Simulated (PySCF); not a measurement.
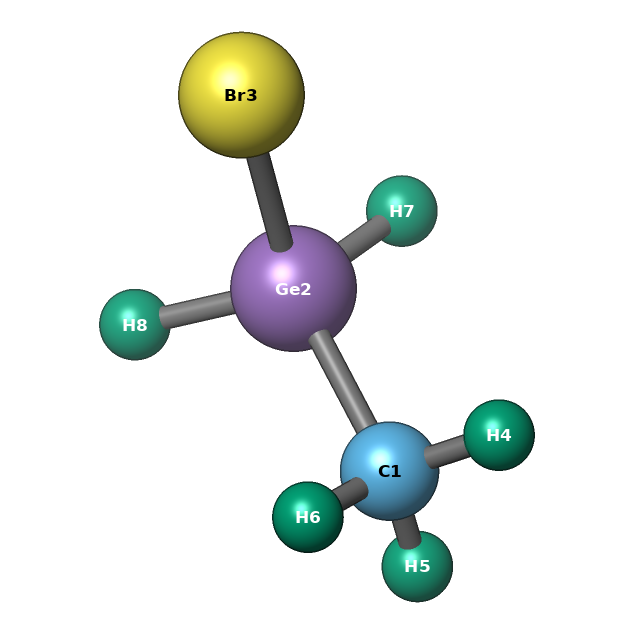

The geometry was computed by an optimisation with GFN2-xTB. No frequency run is at hand to confirm it as a minimum. Method: B3LYP/pcJ-1 (pcSseg-1 on Br) (pcSseg-1 on Ge) indirect spin-spin coupling, non-relativistic, gas phase (PySCF 2.14.0). Isotopes: 13C, 1H.

Give the spin–spin coupling constants of these pairs, with the number of bonds between them: C1/H5, H4/H6, H5/H6, H7/H8, H4/H7, H5/H7, H6/H8.

```tsv
pair	bonds apart	J (Hz)
C1, H5	1	135.7
H4, H6	2	−13.4
H5, H6	2	−13.3
H7, H8	2	22.5
H4, H7	3	−0.6
H5, H7	3	−1.5
H6, H8	3	−0.5
```

The geometry is semi-empirical. Around Br, Ge such bond lengths and angles can be off by a tenth of an ångström or more and by several degrees, and values that hang on the shape move with them.

Time and hardware: the PySCF run behind this (8 atoms in its input) took 32 s of wall time on one thread (processor not recorded).
